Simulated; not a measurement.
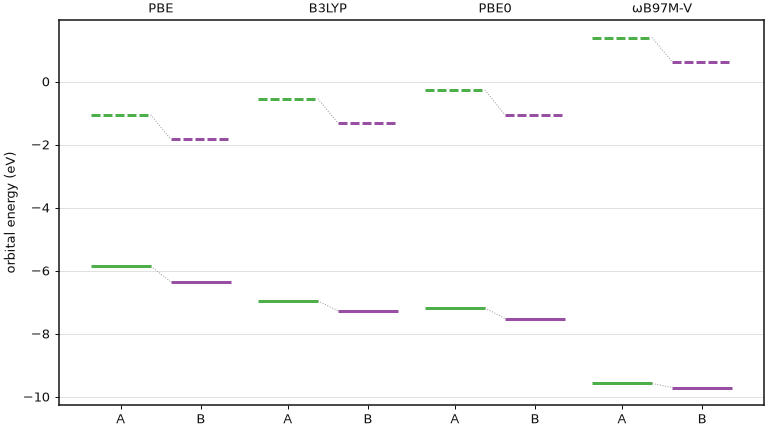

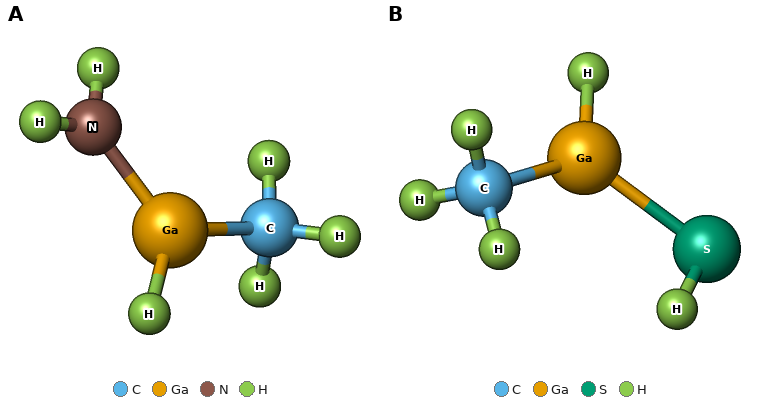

One change: A, CH₆GaN (SMILES [CH3][GaH][NH2]), becomes B, CH₅GaS (SMILES [CH3][GaH][SH]). NH₂ on Ga is replaced by SH. HOMO (solid) and LUMO (dashed) computed in def2-TZVPP at PBE0-D4/def2-TZVP geometries, both minima by their frequencies, gas phase. Empty levels above zero depend strongly on the basis.

What does the change do to HOMO and LUMO?

PBE: the HOMO falls by 0.50 eV, the LUMO falls by 0.78 eV, and the separation goes from 4.80 to 4.52 eV. B3LYP: the HOMO falls by 0.32 eV, the LUMO falls by 0.77 eV, and the separation goes from 6.41 to 5.96 eV. PBE0: the HOMO falls by 0.34 eV, the LUMO falls by 0.79 eV, and the separation goes from 6.92 to 6.46 eV. ωB97M-V: the HOMO falls by 0.13 eV, the LUMO falls by 0.76 eV, and the separation goes from 10.97 to 10.34 eV.

Do the functionals agree on the effect?

They agree on the direction for both levels; the HOMO shift lies between −0.50 and −0.13 eV and the LUMO shift between −0.79 and −0.76 eV, while the separations themselves differ by up to 6.2 eV between functionals.
